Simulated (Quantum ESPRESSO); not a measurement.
# Fe2O3 (Hematite): which magnetic order is lowest

Wanted: the moments of Fe2O3 (Hematite) and the energy of each order that was tried.

Program: Quantum ESPRESSO 7.5. Level of theory: LDA; plane waves with GBRV 1.5 LDA potentials, no spin-orbit coupling. Results are calculated unless marked as measured.

## (1) The structure

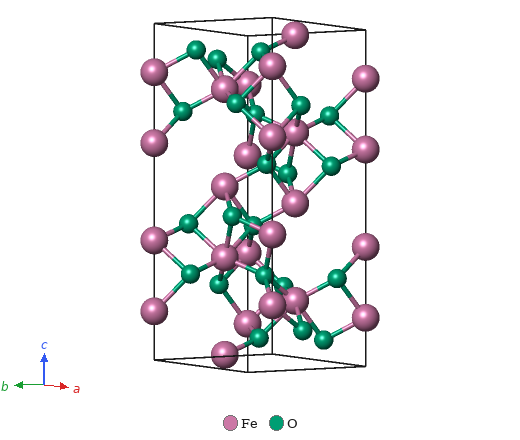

Start, viewed from a free direction; iron pink, oxygen teal. This picture shows the conventional cell, with its axes. Some periodic images of atoms are drawn too.

The cell comes from the Crystallography Open Database.

## (2) Run 1 (ferro ++++)

The signs are those of the starting moments on the seeded atoms, the atoms that are given a moment.

Input file pw.in:

```
&CONTROL
  calculation = 'scf'
  prefix = 'pwscf'
  outdir = './tmp'
  pseudo_dir = './pseudo'
  disk_io = 'nowf'
/
&SYSTEM
  ibrav = 0
  celldm(1) = 8
  nat = 10
  ntyp = 2
  ecutwfc = 40
  ecutrho = 280
  nbnd = 72
  occupations = 'smearing'
  smearing = 'fd'
  degauss = 0.00367493
  nspin = 2
  starting_magnetization(1) = 0.25
  starting_magnetization(2) = 0
/
&ELECTRONS
  conv_thr = 2d-08
  electron_maxstep = 150
  mixing_beta = 0.3
/
ATOMIC_SPECIES
Fe     55.8450 fe_lda_v1.5.uspp.F.UPF
O      15.9990 o_lda_v1.2.uspp.F.UPF
CELL_PARAMETERS alat
   0.5950275134915    0.3435392950923    1.0843878411890
  -0.5950275134915    0.3435392950923    1.0843878411890
   0.0000000000000   -0.6870785901845    1.0843878411890
ATOMIC_POSITIONS crystal
Fe      0.3553000000    0.3553000000    0.3553000000
Fe      0.1447000000    0.1447000000    0.1447000000
Fe      0.6447000000    0.6447000000    0.6447000000
Fe      0.8553000000    0.8553000000    0.8553000000
O       0.5559000000    0.9441000000    0.2500000000
O       0.2500000000    0.5559000000    0.9441000000
O       0.9441000000    0.2500000000    0.5559000000
O       0.4441000000    0.0559000000    0.7500000000
O       0.7500000000    0.4441000000    0.0559000000
O       0.0559000000    0.7500000000    0.4441000000
K_POINTS automatic
6 6 6 0 0 0
```

On the command line:

```sh
OMP_NUM_THREADS=1 mpirun -n 4 pw.x -nk 4 -in pw.in > pw.out
```

The program printed:

```text
Program PWSCF v.7.5 starts

     Message from routine setup:
     using ibrav=0 with symmetry is DISCOURAGED, use correct ibrav instead

     K-points division:     npool     =       4
     Subspace diagonalization in iterative solution of the eigenvalue problem:

     G-vector sticks info
     --------------------
     sticks:   dense  smooth     PW     G-vecs:    dense   smooth      PW
     Sum        1937    1099    339                53915    23225    3907

     Using Slab Decomposition

     bravais-lattice index     =            0
     lattice parameter (alat)  =       8.0000  a.u.
     unit-cell volume          =     680.9564 (a.u.)^3
     number of atoms/cell      =           10
     number of atomic types    =            2
     number of electrons       =       100.00
     number of Kohn-Sham states=           72
     kinetic-energy cutoff     =      40.0000  Ry
     charge density cutoff     =     280.0000  Ry
     scf convergence threshold =      2.0E-08
     mixing beta               =       0.3000
     number of iterations used =            8  plain     mixing
     Exchange-correlation= SLA  PZ   NOGX NOGC
                           (   1   1   0   0   0   0   0)

     celldm(1)=   8.000000  celldm(2)=   0.000000  celldm(3)=   0.000000
     celldm(4)=   0.000000  celldm(5)=   0.000000  celldm(6)=   0.000000

     crystal axes: (cart. coord. in units of alat)
               a(1) = (   0.595028   0.343539   1.084388 )
               a(2) = (  -0.595028   0.343539   1.084388 )
               a(3) = (   0.000000  -0.687079   1.084388 )

     reciprocal axes: (cart. coord. in units 2 pi/alat)
               b(1) = (  0.840297  0.485146  0.307393 )
               b(2) = ( -0.840297  0.485146  0.307393 )
               b(3) = (  0.000000 -0.970292  0.307393 )

     PseudoPot. # 1 for Fe read from file:
     fe_lda_v1.5.uspp.F.UPF
     Pseudo is Ultrasoft + core correction, Zval = 16.0
     Generated by new atomic code, or converted to UPF format
     Using radial grid of  861 points,  6 beta functions with:
                l(1) =   0
                l(2) =   0
                l(3) =   1
                l(4) =   1
                l(5) =   2
                l(6) =   2
     Q(r) pseudized with  8 coefficients,  rinner =    1.000   1.000   1.000
                                                       1.000   1.000

     PseudoPot. # 2 for O  read from file:
     o_lda_v1.2.uspp.F.UPF
     Pseudo is Ultrasoft + core correction, Zval =  6.0
     Generated by new atomic code, or converted to UPF format
     Using radial grid of  737 points,  5 beta functions with:
                l(1) =   0
                l(2) =   0
                l(3) =   1
                l(4) =   1
                l(5) =   2
     Q(r) pseudized with  8 coefficients,  rinner =    0.900   0.900   0.900
                                                       0.900   0.900

     atomic species   valence    mass     pseudopotential
     Fe               16.00    55.84500     Fe( 1.00)
     O                 6.00    15.99900     O ( 1.00)

     Starting magnetic structure
     atomic species   magnetization
     Fe              0.250
     O               0.000

     12 Sym. Ops., with inversion, found ( 6 have fractional translation)

   Cartesian axes

     site n.     atom                  positions (alat units)
         1        Fe     tau(   1) = (  -0.0000000   0.0000000   1.1558490  )
         2        Fe     tau(   2) = (  -0.0000000   0.0000000   0.4707328  )
         3        Fe     tau(   3) = (   0.0000000   0.0000000   2.0973145  )
         4        Fe     tau(   4) = (   0.0000000   0.0000000   2.7824308  )
         5        O      tau(   5) = (  -0.2309897   0.3435393   1.8976787  )
         6        O      tau(   6) = (  -0.1820189  -0.3718126   1.8976787  )
         7        O      tau(   7) = (   0.4130086   0.0282733   1.8976787  )
         8        O      tau(   8) = (   0.2309897  -0.3435393   1.3554848  )
         9        O      tau(   9) = (   0.1820189   0.3718126   1.3554848  )
        10        O      tau(  10) = (  -0.4130086  -0.0282733   1.3554848  )

     number of k points=    32  Fermi-Dirac smearing, width (Ry)=  0.0037
                       cart. coord. in units 2pi/alat
        k(    1) = (   0.0000000   0.0000000   0.0000000), wk =   0.0046296
        k(    2) = (   0.0000000  -0.1617153   0.0512322), wk =   0.0277778
        k(    3) = (   0.0000000  -0.3234306   0.1024644), wk =   0.0277778
        k(    4) = (  -0.0000000   0.4851459  -0.1536965), wk =   0.0138889
        k(    5) = (  -0.1400495  -0.0808576   0.1024644), wk =   0.0277778
        [... 27 further k-points ...]

     Dense  grid:    53915 G-vectors     FFT dimensions: (  60,  60,  60)

     Smooth grid:    23225 G-vectors     FFT dimensions: (  48,  48,  48)

     Check: negative core charge=   -0.000041
     Generating pointlists ...
     new r_m :   0.1896 (alat units)  1.5167 (a.u.) for type    1
     new r_m :   0.1896 (alat units)  1.5167 (a.u.) for type    2

     Initial potential from superposition of free atoms

     starting charge      96.0000, renormalised to     100.0000
     Starting wfcs are   76 randomized atomic wfcs

     Self-consistent Calculation

     iteration #  1     ecut=    40.00 Ry     beta= 0.30
     Davidson diagonalization with overlap
     ethr =  1.00E-02,  avg # of iterations =  3.8

     total energy              =   -1193.97447565 Ry
     estimated scf accuracy    <       3.56196225 Ry

     total magnetization       =    17.35 Bohr mag/cell
     absolute magnetization    =    17.35 Bohr mag/cell

     iteration #  2     ecut=    40.00 Ry     beta= 0.30
     Davidson diagonalization with overlap
     ethr =  3.56E-03,  avg # of iterations =  1.9

     total energy              =   -1194.39906520 Ry
     estimated scf accuracy    <       3.13669552 Ry

     total magnetization       =    10.19 Bohr mag/cell
     absolute magnetization    =    10.28 Bohr mag/cell

     iteration #  3     ecut=    40.00 Ry     beta= 0.30
     Davidson diagonalization with overlap
     ethr =  3.14E-03,  avg # of iterations =  1.0

     total energy              =   -1194.79780550 Ry
     estimated scf accuracy    <       0.28830720 Ry

     total magnetization       =    15.51 Bohr mag/cell
     absolute magnetization    =    15.51 Bohr mag/cell

     [... further iterations left out ...]

     iteration # 13     ecut=    40.00 Ry     beta= 0.30
     Davidson diagonalization with overlap
     ethr =  1.59E-08,  avg # of iterations =  1.5

     total energy              =   -1194.87330807 Ry
     estimated scf accuracy    <       0.00000075 Ry

     total magnetization       =    12.69 Bohr mag/cell
     absolute magnetization    =    12.70 Bohr mag/cell

     iteration # 14     ecut=    40.00 Ry     beta= 0.30
     Davidson diagonalization with overlap
     ethr =  7.54E-10,  avg # of iterations =  2.1

     total energy              =   -1194.87330830 Ry
     estimated scf accuracy    <       0.00000031 Ry

     total magnetization       =    12.69 Bohr mag/cell
     absolute magnetization    =    12.70 Bohr mag/cell

     iteration # 15     ecut=    40.00 Ry     beta= 0.30
     Davidson diagonalization with overlap
     ethr =  3.07E-10,  avg # of iterations =  1.6

     total energy              =   -1194.87330839 Ry
     estimated scf accuracy    <       0.00000005 Ry

     total magnetization       =    12.69 Bohr mag/cell
     absolute magnetization    =    12.70 Bohr mag/cell

     iteration # 16     ecut=    40.00 Ry     beta= 0.30
     Davidson diagonalization with overlap
     ethr =  5.15E-11,  avg # of iterations =  2.0

     Magnetic moment per site  (integrated on atomic sphere of radius R)
     atom   1 (R=0.190)  charge= 12.9896  magn=  2.6702
     atom   2 (R=0.190)  charge= 12.9896  magn=  2.6702
     atom   3 (R=0.190)  charge= 12.9896  magn=  2.6702
     atom   4 (R=0.190)  charge= 12.9896  magn=  2.6702
     atom   5 (R=0.190)  charge=  5.2832  magn=  0.1295
     atom   6 (R=0.190)  charge=  5.2832  magn=  0.1295
     atom   7 (R=0.190)  charge=  5.2832  magn=  0.1295
     atom   8 (R=0.190)  charge=  5.2832  magn=  0.1295
     atom   9 (R=0.190)  charge=  5.2832  magn=  0.1295
     atom  10 (R=0.190)  charge=  5.2832  magn=  0.1295

     End of self-consistent calculation

     [... lines left out ...]
     the Fermi energy is    10.9319 ev

!    total energy              =   -1194.87330844 Ry
     estimated scf accuracy    <          3.5E-09 Ry
     smearing contrib. (-TS)   =      -0.00779164 Ry
     internal energy E=F+TS    =   -1194.86551680 Ry

     The total energy is F=E-TS. E is the sum of the following terms:
     one-electron contribution =    -647.22712431 Ry
     hartree contribution      =     371.47288302 Ry
     xc contribution           =    -157.64711887 Ry
     ewald contribution        =    -761.46415663 Ry

     total magnetization       =    12.68 Bohr mag/cell
     absolute magnetization    =    12.69 Bohr mag/cell

     convergence has been achieved in  16 iterations

=------------------------------------------------------------------------------=
   JOB DONE.
=------------------------------------------------------------------------------=
```

The job ended after 2.3 min (4 MPI ranks of Intel Xeon Platinum 8488C (Sapphire Rapids), shared host; peak memory 0.75 GiB; 9.3 min of CPU time).

Spin moment in the atom's sphere by atom:

```
atom  spin moment in the atom's sphere (μB)
 Fe1                                   2.67
 Fe2                                   2.67
 Fe3                                   2.67
 Fe4                                   2.67
  O5                                   0.13
  O6                                   0.13
  O7                                   0.13
  O8                                   0.13
  O9                                   0.13
 O10                                   0.13
```

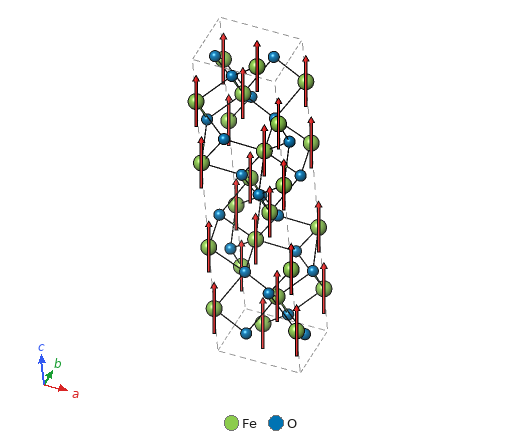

Spin moment in the atom's sphere as arrows, the longest 2.67 μB. Up and down stand for the sign. Arrows give size and sign along the axis of quantisation, drawn up and down the page. Some periodic images of atoms are drawn too.

Numbers from this step:

```yaml
smearing_term_ts: 0.1060 eV
magnetization: 12.69 μB
absolute_magnetization: 12.70 μB
final_state: ferromagnetic
```

## (3) Start 2: antiferro ++−−

pw.in, as its differences from that of step 2:

```diff
@@ -11,6 +11,6 @@
   nat = 10
-  ntyp = 2
+  ntyp = 3
   ecutwfc = 40
   ecutrho = 280
-  nbnd = 72
+  nbnd = 64
   occupations = 'smearing'
@@ -20,3 +20,4 @@
   starting_magnetization(1) = 0.25
-  starting_magnetization(2) = 0
+  starting_magnetization(2) = -0.25
+  starting_magnetization(3) = 0
 /
@@ -28,3 +29,4 @@
 ATOMIC_SPECIES
-Fe     55.8450 fe_lda_v1.5.uspp.F.UPF
+Fe1    55.8450 fe_lda_v1.5.uspp.F.UPF
+Fe2    55.8450 fe_lda_v1.5.uspp.F.UPF
 O      15.9990 o_lda_v1.2.uspp.F.UPF
@@ -35,6 +37,6 @@
 ATOMIC_POSITIONS crystal
-Fe      0.3553000000    0.3553000000    0.3553000000
-Fe      0.1447000000    0.1447000000    0.1447000000
-Fe      0.6447000000    0.6447000000    0.6447000000
-Fe      0.8553000000    0.8553000000    0.8553000000
+Fe1     0.3553000000    0.3553000000    0.3553000000
+Fe1     0.1447000000    0.1447000000    0.1447000000
+Fe2     0.6447000000    0.6447000000    0.6447000000
+Fe2     0.8553000000    0.8553000000    0.8553000000
 O       0.5559000000    0.9441000000    0.2500000000
```

The program printed:

```text
[banner, memory and clock lines left out]
Program PWSCF v.7.5 starts

     Message from routine setup:
     using ibrav=0 with symmetry is DISCOURAGED, use correct ibrav instead

     bravais-lattice index     =            0
     lattice parameter (alat)  =       8.0000  a.u.
     unit-cell volume          =     680.9564 (a.u.)^3
     number of atoms/cell      =           10
     number of atomic types    =            3
     number of electrons       =       100.00
     number of Kohn-Sham states=           64
     kinetic-energy cutoff     =      40.0000  Ry
     charge density cutoff     =     280.0000  Ry
     scf convergence threshold =      2.0E-08
     mixing beta               =       0.3000
     number of iterations used =            8  plain     mixing
     Exchange-correlation= SLA  PZ   NOGX NOGC
                           (   1   1   0   0   0   0   0)

     celldm(1)=   8.000000  celldm(2)=   0.000000  celldm(3)=   0.000000
     celldm(4)=   0.000000  celldm(5)=   0.000000  celldm(6)=   0.000000

     crystal axes: (cart. coord. in units of alat)
               a(1) = (   0.595028   0.343539   1.084388 )
               a(2) = (  -0.595028   0.343539   1.084388 )
               a(3) = (   0.000000  -0.687079   1.084388 )

     reciprocal axes: (cart. coord. in units 2 pi/alat)
               b(1) = (  0.840297  0.485146  0.307393 )
               b(2) = ( -0.840297  0.485146  0.307393 )
               b(3) = (  0.000000 -0.970292  0.307393 )

     PseudoPot. # 1 for Fe read from file:
     fe_lda_v1.5.uspp.F.UPF
     Pseudo is Ultrasoft + core correction, Zval = 16.0

     PseudoPot. # 2 for Fe read from file:
     fe_lda_v1.5.uspp.F.UPF
     Pseudo is Ultrasoft + core correction, Zval = 16.0

     PseudoPot. # 3 for O  read from file:
     o_lda_v1.2.uspp.F.UPF
     Pseudo is Ultrasoft + core correction, Zval =  6.0

     atomic species   valence    mass     pseudopotential
     Fe1              16.00    55.84500     Fe( 1.00)
     Fe2              16.00    55.84500     Fe( 1.00)
     O                 6.00    15.99900     O ( 1.00)

     Starting magnetic structure
     atomic species   magnetization
     Fe1             0.250
     Fe2            -0.250
     O               0.000

      6 Sym. Ops. (no inversion) found ( 3 have fractional translation)

   Cartesian axes

     site n.     atom                  positions (alat units)
         1        Fe1    tau(   1) = (  -0.0000000   0.0000000   1.1558490  )
         2        Fe1    tau(   2) = (  -0.0000000   0.0000000   0.4707328  )
         3        Fe2    tau(   3) = (   0.0000000   0.0000000   2.0973145  )
         4        Fe2    tau(   4) = (   0.0000000   0.0000000   2.7824308  )
         5        O      tau(   5) = (  -0.2309897   0.3435393   1.8976787  )
         6        O      tau(   6) = (  -0.1820189  -0.3718126   1.8976787  )
         7        O      tau(   7) = (   0.4130086   0.0282733   1.8976787  )
         8        O      tau(   8) = (   0.2309897  -0.3435393   1.3554848  )
         9        O      tau(   9) = (   0.1820189   0.3718126   1.3554848  )
        10        O      tau(  10) = (  -0.4130086  -0.0282733   1.3554848  )

     number of k points=    32  Fermi-Dirac smearing, width (Ry)=  0.0037
                       cart. coord. in units 2pi/alat
        k(    1) = (   0.0000000   0.0000000   0.0000000), wk =   0.0046296
        k(    2) = (   0.0000000  -0.1617153   0.0512322), wk =   0.0277778
        k(    3) = (   0.0000000  -0.3234306   0.1024644), wk =   0.0277778
        k(    4) = (  -0.0000000   0.4851459  -0.1536965), wk =   0.0138889
        k(    5) = (  -0.1400495  -0.0808576   0.1024644), wk =   0.0277778
        [... 27 further k-points ...]

     Dense  grid:    53915 G-vectors     FFT dimensions: (  60,  60,  60)

     Smooth grid:    23225 G-vectors     FFT dimensions: (  48,  48,  48)

     Check: negative core charge=   -0.000041
     Generating pointlists ...
     new r_m :   0.1896 (alat units)  1.5167 (a.u.) for type    1
     new r_m :   0.1896 (alat units)  1.5167 (a.u.) for type    2
     new r_m :   0.1896 (alat units)  1.5167 (a.u.) for type    3

     Initial potential from superposition of free atoms

     starting charge      96.0000, renormalised to     100.0000
     Starting wfcs are   76 randomized atomic wfcs

     Self-consistent Calculation

     iteration #  1     ecut=    40.00 Ry     beta= 0.30
     Davidson diagonalization with overlap
     ethr =  1.00E-02,  avg # of iterations =  2.0

     total energy              =   -1194.13634812 Ry
     estimated scf accuracy    <       3.39509891 Ry

     total magnetization       =     0.00 Bohr mag/cell
     absolute magnetization    =    17.13 Bohr mag/cell

     iteration #  2     ecut=    40.00 Ry     beta= 0.30
     Davidson diagonalization with overlap
     ethr =  3.40E-03,  avg # of iterations =  2.0

     total energy              =   -1194.56766316 Ry
     estimated scf accuracy    <       2.28961605 Ry

     total magnetization       =    -0.00 Bohr mag/cell
     absolute magnetization    =    11.43 Bohr mag/cell

     [... further iterations left out ...]

     iteration # 14     ecut=    40.00 Ry     beta= 0.30
     Davidson diagonalization with overlap
     ethr =  7.37E-11,  avg # of iterations =  2.0

     total energy              =   -1194.93356534 Ry
     estimated scf accuracy    <       0.00000002 Ry

     total magnetization       =    -0.00 Bohr mag/cell
     absolute magnetization    =    15.03 Bohr mag/cell

     iteration # 15     ecut=    40.00 Ry     beta= 0.30
     Davidson diagonalization with overlap
     ethr =  2.48E-11,  avg # of iterations =  1.0

     Magnetic moment per site  (integrated on atomic sphere of radius R)
     atom   1 (R=0.190)  charge= 12.9624  magn=  3.2606
     atom   2 (R=0.190)  charge= 12.9624  magn=  3.2606
     atom   3 (R=0.190)  charge= 12.9624  magn= -3.2606
     atom   4 (R=0.190)  charge= 12.9624  magn= -3.2606
     atom   5 (R=0.190)  charge=  5.3088  magn= -0.1003
     atom   6 (R=0.190)  charge=  5.3088  magn= -0.1003
     atom   7 (R=0.190)  charge=  5.3088  magn= -0.1003
     atom   8 (R=0.190)  charge=  5.3088  magn=  0.1003
     atom   9 (R=0.190)  charge=  5.3088  magn=  0.1003
     atom  10 (R=0.190)  charge=  5.3088  magn=  0.1003

     End of self-consistent calculation

     [... lines left out ...]
     the Fermi energy is    10.9198 ev

!    total energy              =   -1194.93356535 Ry
     estimated scf accuracy    <          9.2E-09 Ry
     smearing contrib. (-TS)   =      -0.00291797 Ry
     internal energy E=F+TS    =   -1194.93064738 Ry

     The total energy is F=E-TS. E is the sum of the following terms:
     one-electron contribution =    -646.59722217 Ry
     hartree contribution      =     371.17390651 Ry
     xc contribution           =    -158.04317508 Ry
     ewald contribution        =    -761.46415663 Ry

     total magnetization       =    -0.00 Bohr mag/cell
     absolute magnetization    =    15.03 Bohr mag/cell

     convergence has been achieved in  15 iterations
```

Wall time 2.2 min (4 MPI ranks); peak memory 0.74 GiB; 8.7 min of CPU time.

(Continued in part 2 of 2.)

[Logs and program files are shortened in this print: banners, set-up blocks, solver, clock and traceback lines can be left out without a mark of their own.]

[Logs are printed without paths, hosts, clocks, repeated set-up lines and the standing remarks that a program may print on its own settings, such as how far it seeks lower states.]

[Hosts, paths, dates, database ids (printed as entryN), source tags and the programs' standing remarks are cut or masked in the printed files.]

[Where a cell is said to come from a database of computed structures, the database is the Materials Project.]
